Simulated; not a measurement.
# Arsenene 3 layers: how its atoms lie

Arsenene 3 layers; a = 3.635 Å in the plane. This is the relaxed structure, by PBE with D3(BJ) dispersion.

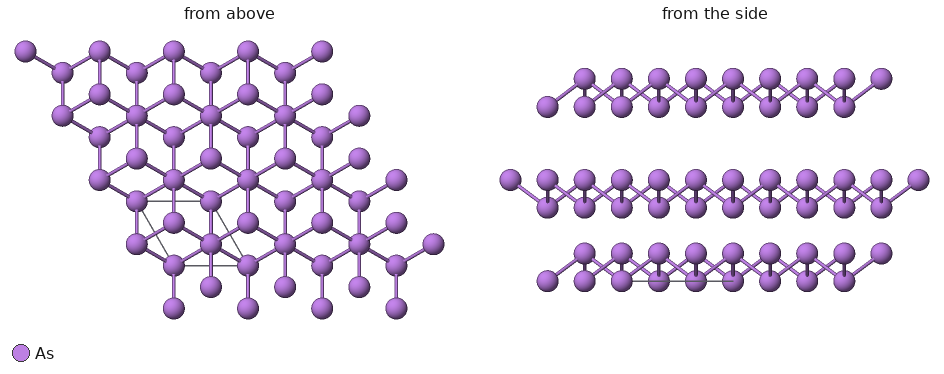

Three layers lie on one another. The gap between them, from the highest nuclei of one to the lowest of the next, measures 2.25 or 3.58 Å, and no bonds cross it. The closest atoms on its two sides are 3.08 Å apart. Around each As lie three As, 2.50–2.51 Å away.

The run (cell relaxation, PBE-D3(BJ), As, 6 atoms, k-mesh 12×12×1, cutoff 420 eV) took 3.4 min on 4 threads of Intel Xeon at 2.50GHz (Skylake/Cascade Lake), shared host.
